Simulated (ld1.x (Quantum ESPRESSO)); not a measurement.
# Rhenium: generating and testing an ultrasoft potential

Do these settings give a usable potential? It is generated, then checked for transferability, scattering, ghosts and hardness.

The numbers are computed with ld1.x (Quantum ESPRESSO) 7.5 (PBE, scalar-relativistic, spin-unpolarised reference atom).

### Step 1. Starting point

The settings as typed:

| Item | Value |
| --- | --- |
| element | rhenium (Re, Z = 75) |
| type | ultrasoft |
| frozen core | [Xe] |
| valence charge | 21 |
| reference configuration | 4f14 5d5 6s2 6p0 |
| partial waves | 6s (bound): rcut 2.50, rcutus 2.80 bohr; 6s channel at 2.8 Ry: rcut 2.50, rcutus 2.80 bohr; 6p (bound, empty): rcut 2.10, rcutus 2.55 bohr; 6p channel at 2.1 Ry: rcut 2.10, rcutus 2.55 bohr; 5d (bound): rcut 1.10, rcutus 1.55 bohr; 5d channel at 0.95 Ry: rcut 1.10, rcutus 1.55 bohr; 4f (bound): rcut 0.95, rcutus 1.15 bohr; 4f channel at -2.25 Ry: rcut 0.95, rcutus 1.15 bohr |
| local potential | all-electron potential smoothed inside 1.95 bohr (lloc = -1) |
| core correction | Bessel-smoothed model core, default radius (core density twice the valence density) |
| augmentation charge | PSQ, radius 1.10 bohr |

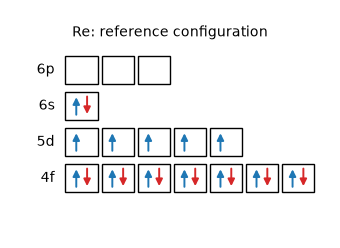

The outer shells as boxes. The arrows follow Hund's rule for the drawing; the calculation itself is spin-unpolarised.

### Step 2. The generation run

Re.in reads:

```
 &input
   title='Re', zed=75., rel=1, dft='PBE', iswitch=3,
   config='[Xe] 4f14 5d5 6s2 6p0',
   nld=4, rlderiv=3.05, eminld=-5.0, emaxld=5.0, deld=0.02
 /
 &inputp
   pseudotype=3, tm=.true., lloc=-1, rcloc=1.95,
   nlcc=.true., new_core_ps=.true.,
   which_augfun='PSQ', rmatch_augfun=1.10,
   file_pseudopw='Re.UPF', file_wfcaegen='ae.wfc', file_wfcncgen='nc.wfc', file_beta='beta', file_chi='chi', file_wfcusgen='us.wfc'
 /
8
6S  1  0   2.00   0.00  2.50  2.80  0.0
6S  1  0   0.00   2.80  2.50  2.80  0.0
6P  2  1   0.00   0.00  2.10  2.55  0.0
6P  2  1   0.00   2.10  2.10  2.55  0.0
5D  3  2   5.00   0.00  1.10  1.55  0.0
5D  3  2   0.00   0.95  1.10  1.55  0.0
4F  4  3  14.00   0.00  0.95  1.15  0.0
4F  4  3   0.00  -2.25  0.95  1.15  0.0
 &test
   configts(1)='4f14 5d5 6s2 6p0'
 /
```

On the command line:

```bash
$ ld1.x < Re.in > Re.out
```

Output in Re.out (without the banner and most projector matrices):

```text
     Program LD1 v.7.5
     --------------------------- All-electron run ----------------------------

     Re
     scalar relativistic calculation

     atomic number is 75.00
     dft =PBE   lsd =0 sic =0 latt =0  beta=0.20 tr2=1.0E-14
     Exchange-correlation= PBE
                           (   1   4   3   4   0   0   0)
     mesh =1275 r(mesh) = 100.23444 a.u. xmin = -7.00 dx = 0.01250
     1 Ry =  13.60569312 eV, c = 137.03599908

     n l     nl                  e(Ry)          e(Ha)          e(eV)
     1 0     1S 1( 2.00)     -5267.4769     -2633.7385    -71667.6744
     2 0     2S 1( 2.00)      -913.2682      -456.6341    -12425.6473
     2 1     2P 1( 6.00)      -796.8984      -398.4492    -10842.3545
     3 0     3S 1( 2.00)      -211.4388      -105.7194     -2876.7719
     3 1     3P 1( 6.00)      -177.1313       -88.5657     -2409.9947
     4 0     4S 1( 2.00)       -44.1250       -22.0625      -600.3514
     4 1     4P 1( 6.00)       -32.8744       -16.4372      -447.2790
     3 2     3D 1(10.00)      -138.2712       -69.1356     -1881.2760
     5 0     5S 1( 2.00)        -6.2658        -3.1329       -85.2509
     5 1     5P 1( 6.00)        -3.4552        -1.7276       -47.0102
     4 2     4D 1(10.00)       -18.7666        -9.3833      -255.3319
     4 3     4F 1(14.00)        -3.1096        -1.5548       -42.3086
     5 2     5D 1( 5.00)        -0.3944        -0.1972        -5.3666
     6 0     6S 1( 2.00)        -0.4368        -0.2184        -5.9431
     6 1     6P 1( 0.00)        -0.0969        -0.0485        -1.3188

     final scf error:  7.4E-15 reached in  28 iterations

     Etot =  -33384.463864 Ry,  -16692.231932 Ha, -454218.770407 eV

     Ekin =   36900.500848 Ry,   18450.250424 Ha,  502056.890627 eV
     Encl =  -82648.425118 Ry,  -41324.212559 Ha,-1124489.109253 eV
     Eh   =   13024.213036 Ry,    6512.106518 Ha,  177203.445741 eV
     Exc  =    -660.752631 Ry,    -330.376315 Ha,   -8989.997522 eV

     normalization and overlap integrals

     s(1S/1S) =  1.000000  <r> =   0.0180  <r2> =    0.0004  r(max) =   0.0112
     s(2S/2S) =  1.000000  <r> =   0.0762  <r2> =    0.0069  r(max) =   0.0644
     s(2P/2P) =  1.000000  <r> =   0.0683  <r2> =    0.0057  r(max) =   0.0527
     s(3S/3S) =  1.000000  <r> =   0.1974  <r2> =    0.0446  r(max) =   0.1818
     s(3P/3P) =  1.000000  <r> =   0.1979  <r2> =    0.0454  r(max) =   0.1795
     s(4S/4S) =  1.000000  <r> =   0.4405  <r2> =    0.2190  r(max) =   0.4148
     s(4P/4P) =  1.000000  <r> =   0.4686  <r2> =    0.2497  r(max) =   0.4306
     s(3D/3D) =  1.000000  <r> =   0.1792  <r2> =    0.0376  r(max) =   0.1470
     s(5S/5S) =  1.000000  <r> =   1.0356  <r2> =    1.2047  r(max) =   0.9347
     s(5P/5P) =  1.000000  <r> =   1.2080  <r2> =    1.6546  r(max) =   1.0592
     s(4D/4D) =  1.000000  <r> =   0.5000  <r2> =    0.2895  r(max) =   0.4415
     s(4F/4F) =  1.000000  <r> =   0.5805  <r2> =    0.4193  r(max) =   0.4148
     s(5D/5D) =  1.000000  <r> =   1.9322  <r2> =    4.5493  r(max) =   1.4120
     s(6S/6S) =  1.000000  <r> =   3.0715  <r2> =   10.8016  r(max) =   2.5728
     s(6P/6P) =  1.000000  <r> =   4.7579  <r2> =   26.7682  r(max) =   3.6510

     ------------------------ End of All-electron run ------------------------

     --------------------- Generating US pseudopotential ---------------------

      Generating local potential from pseudized AE potential:
      Matching radius rcloc =   1.9500

      Local pseudo, rcloc= 1.930 Estimated cut-off energy=     6.76 Ry

      Computing core charge for nlcc:

       r > 0.46 : true rho core
      Core charge pseudized with two Bessel functions
      Integrated core pseudo-charge :  31.70
      Wfc-us  6S rcutus= 2.808  Estimated cut-off energy=     5.83 Ry
      Wfc-us  6S rcutus= 2.808  Estimated cut-off energy=    12.84 Ry
      Wfc-us  6P rcutus= 2.541  Estimated cut-off energy=    10.70 Ry
      Wfc-us  6P rcutus= 2.541  Estimated cut-off energy=    13.78 Ry
      Wfc-us  5D rcutus= 1.541  Estimated cut-off energy=    47.12 Ry
      Wfc-us  5D rcutus= 1.541  Estimated cut-off energy=    50.17 Ry
      Wfc-us  4F rcutus= 1.142  Estimated cut-off energy=   124.65 Ry
      Wfc-us  4F rcutus= 1.142  Estimated cut-off energy=   160.33 Ry

     Q pseudized with Bessel functions
     Expected ecutrho=     493.3574 due to l1=  3   l2=  3

     ------------------- End of pseudopotential generation -------------------

     [... the all-electron block is printed once more ...]


     Computing logarithmic derivative in   3.04585

       Warning: n=2, l=1 expected 0 nodes, found 1
       Setting wfc to zero for this iteration
       (This warning will only be printed once per wavefunction)

       Zero norm: self consistency problem; state:  4 (l=  1, j=0.0)
     Computing logarithmic derivative in   3.04585
     Computing the partial wave expansion
     R is outside the sphere for l=    0 j= 0.00
     R is outside the sphere for l=    0 j= 0.00
     R is outside the sphere for l=    1 j= 0.00
     R is outside the sphere for l=    1 j= 0.00
     R is outside the sphere for l=    2 j= 0.00
     R is outside the sphere for l=    2 j= 0.00
     R is outside the sphere for l=    3 j= 0.00
     R is outside the sphere for l=    3 j= 0.00

     ---------------------- Testing the pseudopotential ----------------------

     Re
     scalar relativistic calculation

     atomic number is 75.00   valence charge is 21.00
     dft =PBE   lsd =0 sic =0 latt =0  beta=0.20 tr2=1.0E-14
     mesh =1275 r(mesh) = 100.23444 xmin = -7.00 dx = 0.01250

     n l     nl             e AE (Ry)        e PS (Ry)    De AE-PS (Ry)
     4 3     4F   1(14.00)       -3.10962       -3.10962        0.00000
     3 2     5D   1( 5.00)       -0.39444       -0.39444        0.00000
     1 0     6S   1( 2.00)       -0.43681       -0.43681        0.00000
     2 1     6P   1( 0.00)       -0.09693       -0.09693        0.00000

     eps = 3.3E-16  iter =  4

     Etot =  -33384.463864 Ry,  -16692.231932 Ha, -454218.770407 eV
     Etotps =  -602.407616 Ry,    -301.203808 Ha,   -8196.173162 eV

     Ekin =     114.424086 Ry,      57.212043 Ha,    1556.819002 eV
     Encl =    -988.549147 Ry,    -494.274573 Ha,  -13449.896325 eV
     Ehrt =     444.318715 Ry,     222.159357 Ha,    6045.264084 eV
     Ecxc =    -195.726101 Ry,     -97.863051 Ha,   -2662.989269 eV
     (Ecc =    -116.974356 Ry,     -58.487178 Ha,   -1591.517193 eV)
     Epseu=      23.124830 Ry,      11.562415 Ha,     314.629346 eV

     ---------------------- End of pseudopotential test ----------------------
```

Run time: 2.5 s. Hardware: 1 thread of Neoverse-V1, shared host. This counts the later configuration tests of the new file too.

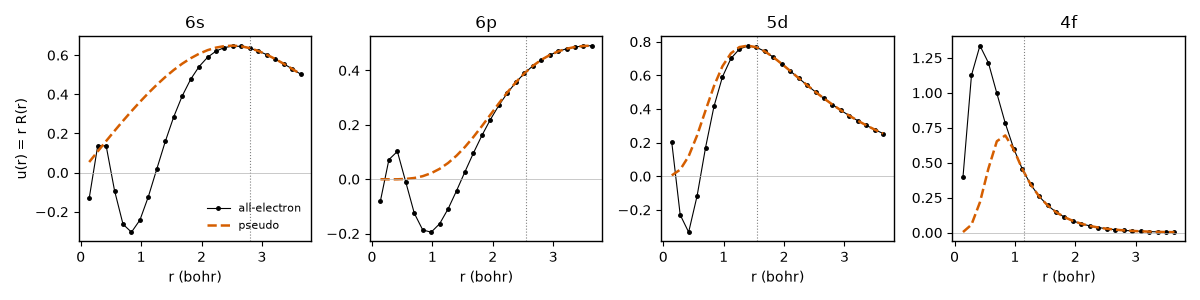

All-electron and pseudo partial waves (6s, 6p, 5d, 4f), with the matching radii dotted. The curves join 26 sampled radii, too few to resolve the innermost nodes.

(Part 1 of 2 ends here.)
